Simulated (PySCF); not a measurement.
# Geometry relaxation of C$_{2}$H$_{3}$F$_{3}$OSi

The run: geometry relaxation of C$_{2}$H$_{3}$F$_{3}$OSi. Method and program: PBE0-D3(BJ)/ma-def2-SVP geometry optimisation, gas phase (PySCF 2.14.0).

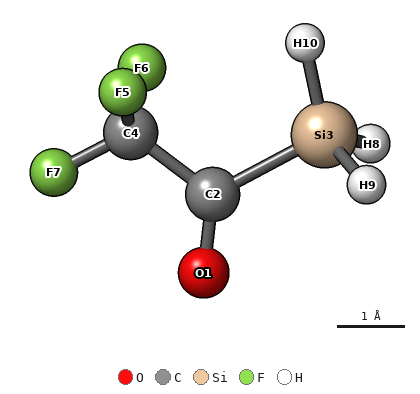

Figure 1. The starting structure (ball-and-stick view, seen on its broad side; atoms are numbered from 1 in the order of the input).

Summary:

```json
{"quantity": "outcome", "value": "converged"}
{"quantity": "total energy", "value": "−741.256554 hartree"}
{"quantity": "dipole moment", "value": "2.43 D"}
{"quantity": "point group", "value": "C1"}
{"quantity": "hardware", "value": "1 CPU thread, shared host"}
{"quantity": "wall time", "value": "29 s"}
{"quantity": "peak memory", "value": "0.54 GiB"}
```

Input file:
```
{"job": {"xc": "PBE0", "basis": "ma-def2-SVP", "d3": "d3bj", "grid": 1, "kind": "geom"}, "charge": 0, "multiplicity": 1}
O     -0.440788    -0.754773    -1.783298
C     -0.215472    -0.292503    -0.700350
Si     1.539359    -0.049262     0.061677
C     -1.381060     0.172509     0.201917
F     -1.387158    -0.540809     1.342310
F     -1.199628     1.457426     0.557173
F     -2.590560     0.072327    -0.342429
H      2.147521     0.988765    -0.764861
H      2.183651    -1.348972    -0.088989
H      1.364397     0.355285     1.450902
```

The first line tells a small driver script what to run in PySCF; the rest is the geometry in Å.

Run as:
```bash
OMP_NUM_THREADS=1 python <driver script> task.json out
```

The program's output:
```
step   0  E = -741.25375340  max force = 0.020420
step   1  E = -741.25621112  max force = 0.007015
step   2  E = -741.25648418  max force = 0.003207
step   3  E = -741.25655039  max force = 0.000632
step   4  E = -741.25655427  max force = 0.000166
optimisation converged
```

Trajectory as extended XYZ (Å, eV, eV/Å), 5 frames, from step=0 to step=4:
```
10
Properties=species:S:1:pos:R:3:forces:R:3 step=0 energy=-20170.54202
O    -0.4408   -0.7548   -1.7833    0.0227  -0.0583  -0.1298
C    -0.2155   -0.2925   -0.7004   -0.3312   0.0990   0.1746
Si    1.5394   -0.0493    0.0617   -0.3197  -0.1305  -0.2992
C    -1.3811    0.1725    0.2019   -1.0501   0.2831   0.5497
F    -1.3872   -0.5408    1.3423    0.1630  -0.0816  -0.2701
F    -1.1996    1.4574    0.5572    0.1703  -0.1424  -0.2437
F    -2.5906    0.0723   -0.3424    0.5047  -0.0734  -0.0771
H     2.1475    0.9888   -0.7649    0.3638   0.3982  -0.2515
H     2.1837   -1.3490   -0.0890    0.3849  -0.4589  -0.0110
H     1.3644    0.3553    1.4509    0.0916   0.1648   0.5581
10
Properties=species:S:1:pos:R:3:forces:R:3 step=1 energy=-20170.60890
O    -0.4017   -0.7325   -1.7295    0.0292   0.0136   0.0391
C    -0.2231   -0.2650   -0.6366   -0.0641  -0.0328  -0.0725
Si    1.5742   -0.0455    0.0749   -0.1141   0.0473   0.0801
C    -1.4645    0.1735    0.1991    0.3601  -0.1610  -0.3607
F    -1.5220   -0.5557    1.3178   -0.0796   0.0903   0.0285
F    -1.3357    1.4614    0.5352   -0.0806  -0.0348   0.0764
F    -2.5778    0.0105   -0.4877   -0.1104   0.0719   0.1870
H     2.2283    1.0011   -0.7557   -0.0028   0.0185  -0.0154
H     2.2565   -1.3562   -0.0824   -0.0100  -0.0265  -0.0083
H     1.4866    0.3689    1.4996    0.0723   0.0135   0.0459
10
Properties=species:S:1:pos:R:3:forces:R:3 step=2 energy=-20170.61633
O    -0.4015   -0.7407   -1.7437    0.0646   0.0098   0.0357
C    -0.2217   -0.2726   -0.6517   -0.1649  -0.0101  -0.0384
Si    1.5657   -0.0413    0.0796   -0.0032   0.0204   0.0443
C    -1.4547    0.1670    0.1878   -0.0370   0.0135   0.0223
F    -1.5095   -0.5498    1.3140    0.0579  -0.1166   0.0623
F    -1.3245    1.4517    0.5341    0.0763   0.1140  -0.0298
F    -2.5923    0.0187   -0.4610   -0.0033  -0.0273  -0.0764
H     2.2184    1.0067   -0.7523   -0.0048   0.0055  -0.0049
H     2.2489   -1.3526   -0.0794   -0.0035  -0.0064  -0.0036
H     1.4918    0.3735    1.5075    0.0180  -0.0028  -0.0115
10
Properties=species:S:1:pos:R:3:forces:R:3 step=3 energy=-20170.61813
O    -0.3960   -0.7430   -1.7443    0.0078   0.0034   0.0143
C    -0.2258   -0.2736   -0.6518   -0.0325  -0.0079  -0.0165
Si    1.5607   -0.0380    0.0825    0.0104   0.0095   0.0231
C    -1.4549    0.1653    0.1874   -0.0176  -0.0067  -0.0188
F    -1.5018   -0.5562    1.3130    0.0084  -0.0133   0.0100
F    -1.3166    1.4519    0.5297    0.0088   0.0140  -0.0029
F    -2.5936    0.0169   -0.4607    0.0131  -0.0004   0.0016
H     2.2096    1.0105   -0.7520   -0.0034   0.0010  -0.0009
H     2.2432   -1.3498   -0.0797   -0.0011   0.0017  -0.0014
H     1.4957    0.3764    1.5108    0.0060  -0.0015  -0.0083
10
Properties=species:S:1:pos:R:3:forces:R:3 step=4 energy=-20170.61824
O    -0.3944   -0.7455   -1.7440    0.0023  -0.0022   0.0025
C    -0.2266   -0.2751   -0.6518   -0.0012  -0.0028  -0.0033
Si    1.5599   -0.0353    0.0842    0.0038   0.0014   0.0022
C    -1.4553    0.1631    0.1864   -0.0085  -0.0021  -0.0079
F    -1.5000   -0.5581    1.3127   -0.0014   0.0009   0.0009
F    -1.3164    1.4504    0.5271   -0.0016   0.0009   0.0014
F    -2.5942    0.0139   -0.4608    0.0078  -0.0008   0.0061
H     2.2056    1.0144   -0.7514   -0.0017   0.0017  -0.0008
H     2.2441   -1.3460   -0.0796    0.0010   0.0019  -0.0008
H     1.4978    0.3786    1.5121   -0.0005   0.0009  -0.0004
```

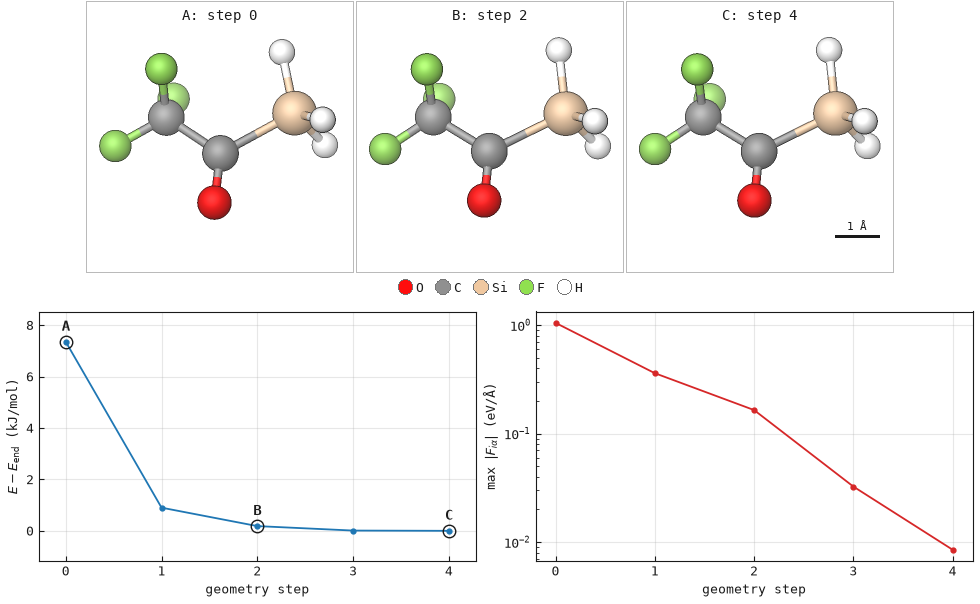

Figure 2. Frames of the relaxation (ball-and-stick view, seen at a tilt) above the curves, on which the letters mark them (steps are counted from 0).

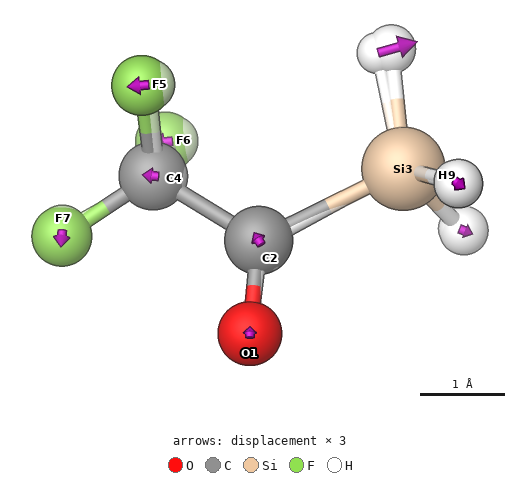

Figure 3. Start (faint) and end (solid) with the displacements as pink arrows, magnified 3 times (ball-and-stick view, seen at a tilt). The two geometries are laid on each other by the best rigid fit. The atom that moves furthest after the best rigid fit is H10 (0.17 Å). By element the largest moves are H 0.17 Å, F 0.09 Å, C 0.07 Å, O 0.05 Å, Si 0.02 Å. Distances before and after: Si3–H10 1.457 → 1.488 Å, C2–Si3 1.929 → 1.947 Å, C4–F7 1.330 → 1.318 Å, C4–F5 1.345 → 1.338 Å. Among the angles that change: Si3–C2–C4 114.7° → 119.2°, O1–C2–Si3 125.2° → 121.3°, C2–Si3–H10 107.6° → 111.0°. After 4 geometry steps the energy has fallen by 7.35 kJ/mol. Largest force component: 1.1 eV/Å at the start, 0.0085 eV/Å at the end. (Atoms are counted from 1 in the order of the input.)

Hardware used: one thread of Arm Neoverse V2. The machine was shared with other jobs.
